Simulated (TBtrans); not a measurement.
# Conductance against thickness: layers of Pt in Fe(100), on the host's sites

Runs of layers of Pt in Fe(100), on the host's sites, by PBE in SIESTA and TBtrans, SZP basis; each point is a run of its own. The atoms stand where they were built, without relaxation. Spin–orbit coupling is left out.

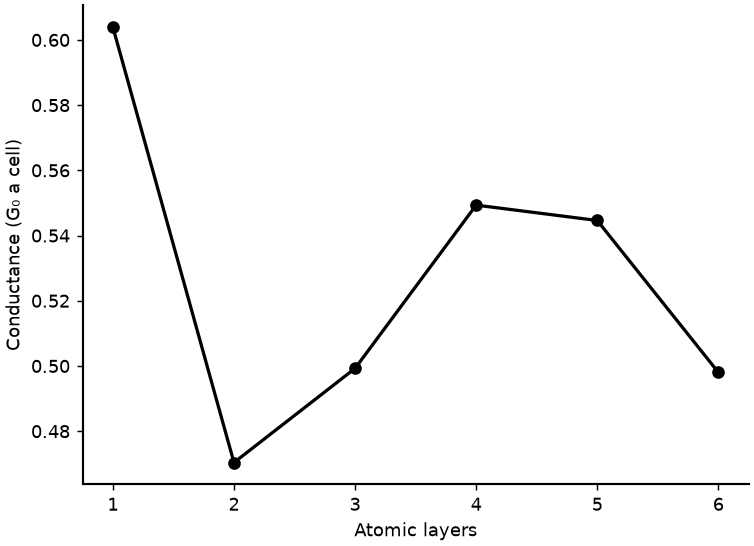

With one layer the conductance is 0.604 G₀ a cell, with six it is 0.498. In the plane the film is squeezed or stretched to the host's lattice.

| Atomic layers | Conductance (G₀ a cell) |
| --- | --- |
| 1 | 0.604 |
| 2 | 0.470 |
| 3 | 0.499 |
| 4 | 0.549 |
| 5 | 0.545 |
| 6 | 0.498 |

Values given without a source come from calculations.

Measured cost of this study's runs, whether or not they are used above (TBtrans, transmission, PBE, spin-polarised, k-mesh 10×10×2, basis SZP, transverse mesh 18×18), all on 4 MPI ranks of Arm Neoverse V1, shared host:

| formula | atoms | wall time |
| --- | --- | --- |
| Fe17Pt | 18 | 3.3 min |
| Fe8Pt | 18 | 3.3 min |
| Fe17Pt3 | 20 | 3.4 min |
| Fe4Pt | 20 | 3.3 min |
| Fe17Pt5 | 22 | 3.4 min |
| Fe8Pt3 | 22 | 3.4 min |

Each time is that of one step. Some steps read the files of earlier runs, which need not all be listed here.
